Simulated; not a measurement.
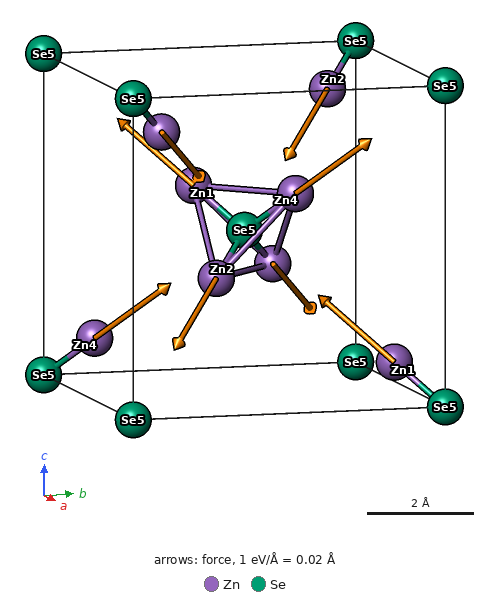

Starting geometry of a crystal of Zn4Se (a generated structure, set up in I-43m) (coarse preliminary run) with the computed forces as orange arrows. Style: ball-and-stick. Shown: the conventional cell (2 times the calculation's cell), slightly off an axis. Lengths and directions refer to the drawn axes.

Computed with an electronic-structure code, DFT PBE, scalar-relativistic, plane waves, PAW. Set-up: plane-wave cutoff 420 eV; k-point mesh 4 × 4 × 4; occupations gaussian; smearing width 0.1 eV; no spin polarisation; cell and atoms relaxed; force threshold 0.04 eV/Å; at most 70 steps.

> What follows when this structure is relaxed?

It isn't relaxed: the largest force vector, on Zn atoms, is 101.99 eV/Å. The atoms end up moving mostly along the starting forces (cosine between the two patterns 1.00). The energy falls by 20789 meV per atom in 10 accepted moves (12 points after the start). The largest force component goes from 59 to 0.0046 eV/Å. Pressure: 246.21 GPa at the start and −0.15 GPa at the end. The SCF was repeated twice at an unchanged geometry on a basis and grid sized afresh for the cell, which shifted the energy by 0.7 meV per atom at most. The largest moves relative to the cell, 1.29 Å, are those of Zn atoms. Se stays in place. The volume changes by −4.2 %, with a = b = c 6.142 → 6.054 Å (−1.4 %). Among the contacts that change: Zn–Zn 2.204 → 4.285 Å, Se–Zn 3.970 → 2.619 Å, Se–Zn 1.349 → 2.624 Å. New near contacts form: Se–Zn (3.97 → 2.62 Å). Near contacts open: Zn–Zn (2.20 → 4.28 Å). The space group (tolerance 0.01 Å) goes from I-43m (No. 217) to Im-3m (No. 229). The run took 60 s on 1 thread of Arm Neoverse V2, on a shared host, peak memory 0.35 GiB.
